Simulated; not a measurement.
# Ba2PF (model structure): optical spectrum from first principles

Aim: the dielectric function of Ba2PF (model structure), and the optical constants that follow from it. The cell was made here by substitution or stacking, whether or not such a phase is known. It was built so: All Cl replaced by F and N replaced by P in the R-3m structure of Ba2NCl.

Program: an electronic-structure code. Level of theory: DFT, PBE, plane-wave PAW, default files, scalar-relativistic, independent-particle optical response without local fields. Results are calculated unless marked as measured.

### 1. The structure

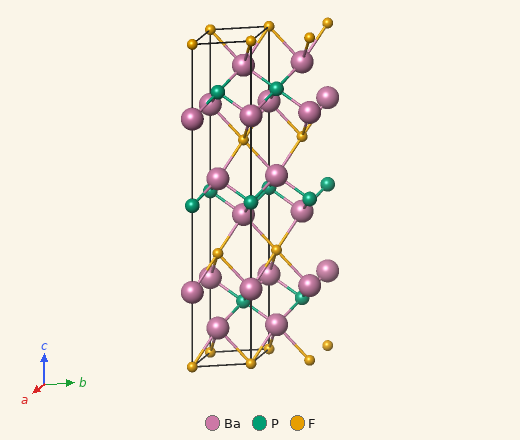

The starting structure, seen slightly off an axis (barium pink, phosphorus teal, fluorine orange). 1×2×1 cells are drawn. This picture shows the conventional cell, with its axes. Bonds to atoms that aren't drawn are left out. Some periodic images of atoms are drawn too.

### 2. Relaxation

Spectra hang on bond lengths, so the cell is first brought to its minimum.

This step: DFT, PBE, plane-wave PAW, default files, scalar-relativistic, relaxation.

input.yaml reads:

```yaml
crystal:
  lattice:
    - [2.03837759, 1.17685785, 7.54520794]
    - [-2.03837759, 1.17685785, 7.54520794]
    - [0.0, -2.3537157, 7.54520794]
  atoms:
    - { symbol: Ba, position: [0.76854418, 0.76854418, 0.76854418] }
    - { symbol: Ba, position: [0.23145582, 0.23145582, 0.23145582] }
    - { symbol: P, position: [0.5, 0.5, 0.5] }
    - { symbol: F, position: [0.0, 0.0, 0.0] }
kpoints:
  mp_grid: { grid: [7, 7, 7] }
scf:
  occupations: { method: fermi_dirac, width: 0.05 }
hamiltonian:
  xc: pbe
  pseudopotentials: { kind: paw }
output:
  forces: true
  stress: true
relax:
  f_tol: 0.02
  max_steps: 50
  cell: {}
```

Run with:

```
$ dft run input.yaml --threads 4 --pin off --max-ram 8192MiB --backend cpu --events-out ev --progress --plain --runs-dir out
```

Numbers of over 12 decimals in the logs are rounded to 6 here.

The log of the run:

```text
basis.fft_grid_basis auto: the FFT boxes are laid along the combinations [[1, 0, -1], [0, 1, -1], [0, 0, 1]] of the cell's own vectors, 4.077, 4.077 and 7.904 Å long. The dense box has 30×30×54 points. Along the cell's own vectors, as sized, it would have 54×54×54, 3.24 times as many. Of the 12 symmetry operations that the crystal satisfies within crystal.symmetry.tolerance (time reversal apart; of a slab, those that [...]
Engine: dft, x86_64-unknown-linux-gnu
Pseudopotentials: kind: paw
Pseudopotential: Ba, paw, valence charge 10, recommended cutoff 420 eV (normal), Ba.paw
Pseudopotential: P, paw, valence charge 5, recommended cutoff 420 eV (normal), P.paw
Pseudopotential: F, paw, valence charge 7, recommended cutoff 420 eV (normal), F.paw
Functional definition: PBE
  parameter kappa = 0.804
  parameter beta = 0.066725
  exchange = pbe_x(kappa = kappa, mu = beta*pi^2/3)
  correlation = pbe_c(beta = beta)
Crystal: 4 atoms, lattice volume = 108.600 Å³
Basis set: ecut = 420 eV, 2095 PW (Γ), FFT grids on a1−a3, a2−a3, a3, exchange–correlation on 60×60×108 points (8 copies of the dense FFT grid, shifted against one another)
Bands: 20, of which v1, the nominal top of the filled ones, is band 16 counted from 1 (15 counted from 0)
Symmetry: 12 space group operations
Space group: R-3m (ITA 166), of the structure as read, at distance tolerance 4.8e-5 Å
k-points: 44 of 343
Non-local potential: Ba, projectors of the file, l = 0: 3, l = 1: 2, l = 2: 2, l = 3: 2
Non-local potential: P, projectors of the file, l = 0: 2, l = 1: 2, l = 2: 2
Non-local potential: F, projectors of the file, l = 0: 2, l = 1: 2, l = 2: 1
PAW form: soft (Blöchl's): semilocal exchange-correlation on the pseudo side does not see the compensation charge
PAW one-centre angular grid: Ba, 194 points (default); XC on 64 Gauss nodes
PAW one-centre angular grid: P, 110 points (default); XC on 64 Gauss nodes
PAW one-centre angular grid: F, 110 points (default); XC on 64 Gauss nodes
Initial density: superposition of atomic densities (neutral atoms: chi_scale 0, normalization atom), corrected by the library's trained network
Initial wavefunctions: pseudopotential atomic-orbital guess
Functional: x = pbe(κ = 0.804, μ = 0.219515), c = pbe(β = 0.066725)
SCF iter   1: F=—  HF=-13465.778674 eV  |F-HF|=—  |Δ(HF+E_count)|=         —  Δρ=3.56e-3  dr2=1.50e-2  ethr=1.77e-3  ⟨swp⟩=8.5  Hψ=5853  notcnv=0
preconditioner: auto → Resta (q_TF=auto, 2.226 Å⁻¹)  ε∞=4.1  [insulator: Δε(μ)=1.042 eV  Ē_g=10.238 eV  σ=0.050 eV  W_gap=1.00  n_scr=22 (ndim 8)  ℏωp=18.2 eV  f_vac=0.070  D(μ)=0.00/eV (n_scr^D=0)  ε∞_Penn≈4.1]
SCF iter   2: F=—  HF=-13465.776820 eV  |F-HF|=—  |Δ(HF+E_count)|=   1.85e-3  Δρ=2.02e-3  dr2=3.11e-3  ethr=4.68e-5  ⟨swp⟩=2.0  Hψ=1661  notcnv=0
SCF iter   3: F=—  HF=-13465.776989 eV  |F-HF|=—  |Δ(HF+E_count)|=   1.69e-4  Δρ=9.36e-4  dr2=1.03e-3  ethr=9.73e-6  ⟨swp⟩=2.0  Hψ=1377  notcnv=0
SCF iter   4: F=—  HF=-13465.777113 eV  |F-HF|=—  |Δ(HF+E_count)|=   1.24e-4  Δρ=2.25e-4  dr2=6.84e-5  ethr=3.23e-6  ⟨swp⟩=2.2  Hψ=1236  notcnv=0
SCF iter   5: F=—  HF=-13465.777139 eV  |F-HF|=—  |Δ(HF+E_count)|=   2.53e-5  Δρ=6.17e-5  dr2=3.71e-6  ethr=2.14e-7  ⟨swp⟩=3.0  Hψ=1666  notcnv=0
SCF iter   6: F=-13465.777142 eV  HF=-13465.777142 eV  |F-HF|=8.37e-8  |Δ(HF+E_count)|=   3.54e-6  Δρ=9.13e-6  dr2=9.03e-8  ethr=3.13e-10  ⟨swp⟩=4.3  Hψ=4619  notcnv=0
SCF 1 converged in 6 iterations: F = -13465.777142 eV  dr2 = 9.03e-8
  greatest PAW one-centre occupation: 0.957 electrons in one spin orbital (limit 2), on the Ba atom at site 1 (counted from 0), in its partial waves of l = 0
relax step   1: F+E_penalty+E_count = -13465.77714241 eV  Δ(F+E_penalty+E_count) = +0.000e0 eV  max|allowed force component| = 5.160e0 eV/Å  Δτ_max = 0.0000 Å  P = +17.635 GPa  Ω = 108.600 Å³  (6 SCF iters, dr2 threshold 1.00e-7 eV, accepted)
Crystal: 4 atoms, lattice volume = 114.865 Å³
Basis set: ecut = 420 eV, 2227 PW (Γ), FFT grids on a1−a3, a2−a3, a3, exchange–correlation on 60×60×108 points (8 copies of the dense FFT grid, shifted against one another)
Initial density: handed on by an earlier stage of this run
Initial wavefunctions: those handed on with the density
SCF iter   1: F=—  HF=-13467.986550 eV  |F-HF|=—  |Δ(HF+E_count)|=         —  Δρ=1.90e-2  dr2=1.48e0  ethr=3.10e-3  ⟨swp⟩=8.8  Hψ=5528  notcnv=0
preconditioner: auto → Resta (q_TF=auto, 2.205 Å⁻¹)  ε∞=4.0  [insulator: Δε(μ)=0.690 eV  Ē_g=10.281 eV  σ=0.050 eV  W_gap=1.00  n_scr=22 (ndim 8)  ℏωp=17.7 eV  f_vac=0.036  D(μ)=0.01/eV (n_scr^D=0)  ε∞_Penn≈4.0]
SCF iter   2: F=—  HF=-13467.679204 eV  |F-HF|=—  |Δ(HF+E_count)|=   3.07e-1  Δρ=6.73e-3  dr2=1.22e-1  ethr=3.10e-3  ⟨swp⟩=3.0  Hψ=1685  notcnv=0
SCF iter   3: F=—  HF=-13467.657501 eV  |F-HF|=—  |Δ(HF+E_count)|=   2.17e-2  Δρ=3.20e-3  dr2=1.55e-2  ethr=3.83e-4  ⟨swp⟩=3.8  Hψ=2140  notcnv=0
SCF iter   4: F=—  HF=-13467.654945 eV  |F-HF|=—  |Δ(HF+E_count)|=   2.56e-3  Δρ=1.54e-3  dr2=2.40e-3  ethr=4.84e-5  ⟨swp⟩=2.1  Hψ=1721  notcnv=0
SCF iter   5: F=—  HF=-13467.654567 eV  |F-HF|=—  |Δ(HF+E_count)|=   3.78e-4  Δρ=3.04e-4  dr2=1.40e-4  ethr=7.50e-6  ⟨swp⟩=2.0  Hψ=1564  notcnv=0
SCF iter   6: F=—  HF=-13467.654561 eV  |F-HF|=—  |Δ(HF+E_count)|=   6.74e-6  Δρ=1.00e-4  dr2=1.12e-5  ethr=4.38e-7  ⟨swp⟩=2.8  Hψ=1596  notcnv=0
SCF iter   7: F=-13467.654564 eV  HF=-13467.654563 eV  |F-HF|=5.72e-7  |Δ(HF+E_count)|=   2.79e-6  Δρ=1.69e-5  dr2=2.99e-7  ethr=1.25e-9  ⟨swp⟩=5.0  Hψ=4903  notcnv=0
SCF 2 converged in 7 iterations: F = -13467.654564 eV  dr2 = 2.99e-7
  greatest PAW one-centre occupation: 0.956 electrons in one spin orbital (limit 2), on the Ba atom at site 1 (counted from 0), in its partial waves of l = 0
relax step   2: F+E_penalty+E_count = -13467.65456394 eV  Δ(F+E_penalty+E_count) = -1.877e0 eV  max|allowed force component| = 2.082e0 eV/Å  Δτ_max = 0.1950 Å  P = +6.730 GPa  Ω = 114.865 Å³  energy of the carried Pulay correction = -4.418e-3 eV  (7 SCF iters, dr2 threshold 4.00e-7 eV, accepted)
Crystal: 4 atoms, lattice volume = 118.703 Å³
Basis set: ecut = 420 eV, 2317 PW (Γ), FFT grids on a1−a3, a2−a3, a3, exchange–correlation on 60×60×108 points (8 copies of the dense FFT grid, shifted against one another)
iter 1 solved again at ethr=1.27e-3 eV; its pass at ethr=3.10e-3 eV (dr2=4.08e-1 eV) is discarded
SCF iter   1: F=—  HF=-13468.324459 eV  |F-HF|=—  |Δ(HF+E_count)|=         —  Δρ=1.04e-2  dr2=4.14e-1  ethr=1.27e-3  ⟨swp⟩=1.1  Hψ=7349  notcnv=0
[...]
SCF iter   6: F=—  HF=-13468.237881 eV  |F-HF|=—  |Δ(HF+E_count)|=   1.78e-5  Δρ=4.80e-5  dr2=5.41e-6  ethr=1.81e-7  ⟨swp⟩=2.0  Hψ=1584  notcnv=0
SCF iter   7: F=—  HF=-13468.237882 eV  |F-HF|=—  |Δ(HF+E_count)|=   4.93e-7  Δρ=1.92e-5  dr2=5.85e-7  ethr=1.69e-8  ⟨swp⟩=2.6  Hψ=1797  notcnv=0
SCF iter   8: F=-13468.237882 eV  HF=-13468.237882 eV  |F-HF|=6.48e-8  |Δ(HF+E_count)|=   2.06e-7  Δρ=4.39e-6  dr2=3.18e-8  ethr=1.25e-9  ⟨swp⟩=5.6  Hψ=4096  notcnv=0
SCF 3 converged in 8 iterations: F = -13468.237882 eV  dr2 = 3.18e-8
relax step   3: F+E_penalty+E_count = -13468.23788183 eV  Δ(F+E_penalty+E_count) = -5.833e-1 eV  max|allowed force component| = 7.080e-1 eV/Å  Δτ_max = 0.1325 Å  P = +2.126 GPa  Ω = 118.703 Å³  energy of the carried Pulay correction = -7.004e-3 eV  (8 SCF iters, dr2 threshold 4.00e-7 eV, accepted)
[... from here on, the SCF cycles and remarks between the steps are left out ...]
relax step   4: F+E_penalty+E_count = -13468.36318526 eV  Δ(F+E_penalty+E_count) = -1.253e-1 eV  max|allowed force component| = 3.187e-1 eV/Å  Δτ_max = 0.0695 Å  P = +0.354 GPa  Ω = 120.105 Å³  energy of the carried Pulay correction = -7.928e-3 eV  (7 SCF iters, dr2 threshold 4.00e-7 eV, accepted)
relax step   5: F+E_penalty+E_count = -13468.37921977 eV  Δ(F+E_penalty+E_count) = -1.603e-2 eV  max|allowed force component| = 3.794e-2 eV/Å  Δτ_max = 0.0460 Å  P = -0.170 GPa  Ω = 119.632 Å³  energy of the carried Pulay correction = -7.618e-3 eV  (7 SCF iters, dr2 threshold 4.00e-7 eV, accepted)
relax step   6: F+E_penalty+E_count = -13468.38143047 eV  Δ(F+E_penalty+E_count) = -2.211e-3 eV  max|allowed force component| = 1.248e-3 eV/Å  Δτ_max = 0.0151 Å  P = -0.093 GPa  Ω = 118.796 Å³  energy of the carried Pulay correction = -7.066e-3 eV  (6 SCF iters, dr2 threshold 1.97e-7 eV, accepted)
relax step   7: F+E_penalty+E_count = -13468.38178131 eV  Δ(F+E_penalty+E_count) = -3.508e-4 eV  max|allowed force component| = 1.882e-3 eV/Å  Δτ_max = 0.0035 Å  P = -0.010 GPa  Ω = 118.439 Å³  energy of the carried Pulay correction = -6.830e-3 eV  (6 SCF iters, dr2 threshold 2.36e-8 eV, accepted)
relax step   8: F+E_penalty+E_count = -13468.42250347 eV  Δ(F+E_penalty+E_count) = -4.072e-2 eV  max|allowed force component| = 3.321e-3 eV/Å  Δτ_max = 0.0000 Å  P = +0.486 GPa  Ω = 118.439 Å³  stress off target by 7.06e-1 GPa  SCF on the basis re-selected at this cell (its energy is not comparable with the rows above)  (8 SCF iters)
relax step   9: F+E_penalty+E_count = -13468.42686235 eV  Δ(F+E_penalty+E_count) = -4.359e-3 eV  max|allowed force component| = 2.078e-2 eV/Å  Δτ_max = 0.0010 Å  P = +0.118 GPa  Ω = 119.526 Å³  energy of the carried Pulay correction = -7.298e-4 eV  (6 SCF iters, dr2 threshold 4.00e-7 eV, accepted)
relax step  10: F+E_penalty+E_count = -13468.42677412 eV  Δ(F+E_penalty+E_count) = +8.823e-5 eV  max|allowed force component| = 8.450e-4 eV/Å  Δτ_max = 0.0013 Å  P = -0.003 GPa  Ω = 119.839 Å³  energy of the carried Pulay correction = -9.541e-4 eV  (6 SCF iters, dr2 threshold 3.60e-8 eV, accepted)
Basis set: ecut = 420 eV, 2345 PW (Γ), FFT grids on a1−a3, a2−a3, a3, exchange–correlation on 64×64×100 points (8 copies of the dense FFT grid, shifted against one another)
iter 1 solved again at ethr=4.08e-6 eV; its pass at ethr=3.10e-3 eV (dr2=1.31e-3 eV) is discarded
SCF iter   1: F=—  HF=-13468.427921 eV  |F-HF|=—  |Δ(HF+E_count)|=         —  Δρ=8.22e-5  dr2=1.20e-6  ethr=4.08e-6  ⟨swp⟩=2.5  Hψ=7686  notcnv=0
eigensolver tolerance schedule: the retry pair's looser diagonalisation over-reported the residual by 1091.34 of it (diagonalisation noise at an unbounded share of the residual, at the tolerance the schedule requests for it); recorded, not acted on — ethr = c·dr2/N_el stays at c = 1.0e-1
preconditioner: auto → Resta (q_TF=auto, 2.189 Å⁻¹)  ε∞=3.7  [insulator: Δε(μ)=1.197 eV  Ē_g=10.461 eV  σ=0.050 eV  W_gap=1.00  n_scr=22 (ndim 8)  ℏωp=17.3 eV  f_vac=0.000  D(μ)=0.00/eV (n_scr^D=0)  ε∞_Penn≈3.7]
SCF iter   2: F=—  HF=-13468.427918 eV  |F-HF|=—  |Δ(HF+E_count)|=   3.67e-6  Δρ=3.88e-5  dr2=5.01e-7  ethr=3.74e-9  ⟨swp⟩=3.0  Hψ=1702  notcnv=0
SCF iter   3: F=—  HF=-13468.427921 eV  |F-HF|=—  |Δ(HF+E_count)|=   2.75e-6  Δρ=1.96e-5  dr2=6.12e-8  ethr=1.57e-9  ⟨swp⟩=2.0  Hψ=1400  notcnv=0
SCF iter   4: F=—  HF=-13468.427921 eV  |F-HF|=—  |Δ(HF+E_count)|=   7.91e-7  Δρ=1.30e-6  dr2=2.43e-9  ethr=1.91e-10  ⟨swp⟩=2.0  Hψ=1429  notcnv=0
SCF iter   5: F=—  HF=-13468.427921 eV  |F-HF|=—  |Δ(HF+E_count)|=  7.28e-12  Δρ=6.56e-7  dr2=4.26e-10  ethr=7.60e-12  ⟨swp⟩=2.0  Hψ=1096  notcnv=0
SCF iter   6: F=-13468.427921 eV  HF=-13468.427921 eV  |F-HF|=2.73e-11  |Δ(HF+E_count)|=  2.49e-10  Δρ=1.31e-7  dr2=2.63e-11  ethr=1.00e-12  ⟨swp⟩=4.0  Hψ=4326  notcnv=0
SCF 11 converged in 6 iterations: F = -13468.427921 eV  dr2 = 2.63e-11
relax step  11: F+E_penalty+E_count = -13468.42792135 eV  Δ(F+E_penalty+E_count) = -1.147e-3 eV  max|allowed force component| = 9.138e-4 eV/Å  Δτ_max = 0.0000 Å  P = +0.003 GPa  Ω = 119.839 Å³  stress off target by 1.78e-2 GPa  SCF on the basis re-selected at this cell (its energy is not comparable with the rows above)  (6 SCF iters)
basis re-selected at this cell: Δ(F+E_penalty+E_count) = -1.147e-3 eV, ΔP = +0.006 GPa vs the last step (what re-selecting the basis moved, of the pressure what is left beyond the Pulay correction that the steps carried, after the strain that the cell walked since its last selection, with what the two solves' SCF thresholds leave and, on support functions, any second-order correction that the steps lacked; it is no measure of the basis error at this ecutwfc). The dense FFT grid was sized anew with the basis: this SCF ran on 32×32×50 points, the steps before it on 30×30×50, so part of this shift can come from that change (see relax.cell in the input reference). [rest of the remark cut]
SCF converged after 6 iterations
Free energy (F): -13468.427921 eV
Harris-Foulkes:  -13468.427921 eV  (|F-HF|=2.73e-11)
Internal energy: -13468.427920 eV  (E = F + TS)
E sigma→0 (E₀):  -13468.427921 eV
Entropy (-TS):   -0.000001 eV (-0.000 meV/atom)
Fermi energy:    7.512923 eV
--- Per-component energies (eV) ---
  E_band       = -126.935664
  E_kinetic    = 613.734162
  E_local      = -1323.888094  (includes V_loc(G=0)·N_el)
  E_nonlocal   = 221.407244
  E_hartree    = 471.492076
  E_xc         = -479.255086
  E_vxc        = -436.556651  (∫ρ·V_xc dr)
  E_paw        = -11221.139261  (= ΣΔE_a)
  E_vpaw       = -144.618546  (= ΣTr[D̂ρ^β])
  E_aug_tail   = 0.002042  (compensation charges beyond the density's cutoff)
  E_ewald      = -1750.781004
  E_smearing   = -0.000001  (= −TS)
  E_closure    = 0.000000  (closes the sum)
  Σ components = -13468.427921   (vs F -13468.427921, Δ=0.00e0)
--- Forces (eV/Å), atoms counted from 1 ---
  atom   1  Ba    -0.00000000     0.00000000     0.00091379
  atom   2  Ba     0.00000000    -0.00000000    -0.00091379
  atom   3  P     -0.00000000     0.00000000    -0.00000000
  atom   4  F      0.00000000     0.00000000     0.00000000
  max |Σ_I F_I| component: 5.78e-19 eV/Å
--- Stress (GPa, compression-positive) ---
        0.013695       0.000000      -0.000000
        0.000000       0.013695       0.000000
       -0.000000       0.000000      -0.017751
  P = ⅓ Tr σ = 0.0032 GPa (0.032 kbar)
--- Relaxed structure (9 steps of the walk, 9 accepted, 2 SCFs on fresh bases) ---
  F+E_penalty+E_count = -13468.42792135 eV   max|allowed force component| = 9.138e-4 eV/Å   (the final SCF, on the basis selected at the relaxed cell)
  cell:  # Å, volume = 119.8387 Å³
    - [2.255601, 1.302272, 6.799576]
    - [-2.255601, 1.302272, 6.799576]
    - [4.325127979075687e-18, -2.604544, 6.799576]
  atoms:
    - { symbol: Ba, position: [0.748134, 0.748134, 0.748134] }
    - { symbol: Ba, position: [0.251866, 0.251866, 0.251866] }
    - { symbol: P, position: [0.500000, 0.500000, 0.500000] }
    - { symbol: F, position: [3.2810162161131484e-19, 3.2810162161131494e-19, 3.281016216113149e-19] }
```

Run time: 14 s. Hardware: 4 threads of Intel Xeon Platinum 8375C at 2.90GHz (Ice Lake), shared host; peak memory 0.56 GiB.

Relaxation path:

| step | energy less that of the first step (eV) | largest force component (eV/Å) | pressure (GPa) | volume (Å³) |
| --- | --- | --- | --- | --- |
| 1 | 0.0000 | 5.1596 | 17.64 | 108.60 |
| 2 | -1.8774 | 2.0818 | 6.73 | 114.87 |
| 3 | -2.4607 | 0.7080 | 2.13 | 118.70 |
| 4 | -2.5860 | 0.3187 | 0.35 | 120.10 |
| 5 | -2.6021 | 0.0379 | -0.17 | 119.63 |
| 6 | -2.6043 | 0.0012 | -0.09 | 118.80 |
| 7 | -2.6046 | 0.0019 | -0.01 | 118.44 |
| 8* | -2.6454 | 0.0033 | 0.49 | 118.44 |
| 9 | -2.6497 | 0.0208 | 0.12 | 119.53 |
| 10 | -2.6496 | 0.0008 | 0.00 | 119.84 |
| 11* | -2.6508 | 0.0009 | 0.00 | 119.84 |

Relaxation steps marked * repeat the geometry before them on a plane-wave basis chosen anew for their cell, so energy and pressure can jump there.

Forces are held to the 12 operations that the run works with; a distortion that breaks them can't arise in this run.

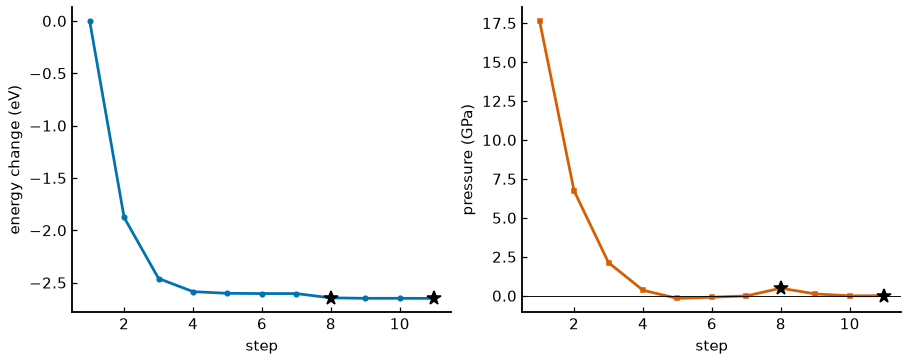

Energy and pressure along the relaxation. Stars mark steps on a basis chosen anew.

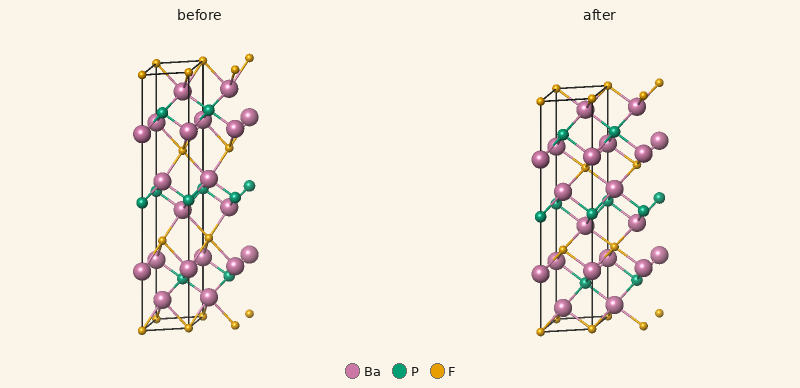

The structure before and after the relaxation, drawn at the same scale. Bonds to atoms that aren't drawn are left out.

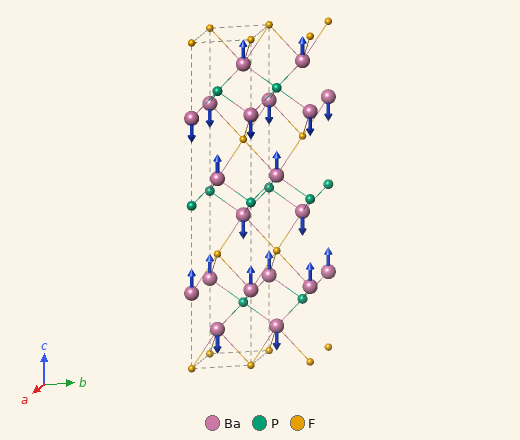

Displacements in the relaxation, exaggerated, measured against the changing cell; the longest in the cell stands for 0.42 Å. Bonds to atoms that aren't drawn are left out. 1×2×1 conventional cells are drawn. Some periodic images of atoms are drawn too.

| conventional cell, symmetrised | before | after | change |
| --- | --- | --- | --- |
| a (Å) | 4.077 | 4.511 | +10.7 % |
| b (Å) | 4.077 | 4.511 | +10.7 % |
| c (Å) | 22.636 | 20.399 | -9.9 % |
| volume (Å³/atom) | 27.15 | 29.96 | +10.3 % |

The atoms that moved most (Å, as changes of fractional coordinates times the final cell):

```
atom     dx     dy      dz  length
 Ba1  0.000  0.000  -0.416   0.416
 Ba2  0.000  0.000   0.416   0.416
```

The relaxation ends with a largest force component of 9.1e-4 eV/Å and a pressure of 0.00 GPa.

(Part 1 of 3 ends here.)

[Logs are printed without paths, hosts, clocks, repeated set-up lines and the standing remarks that a program may print on its own settings, such as how far it seeks lower states.]

[Hosts, paths, dates, database ids (printed as entryN), source tags and the programs' standing remarks are cut or masked in the printed files.]
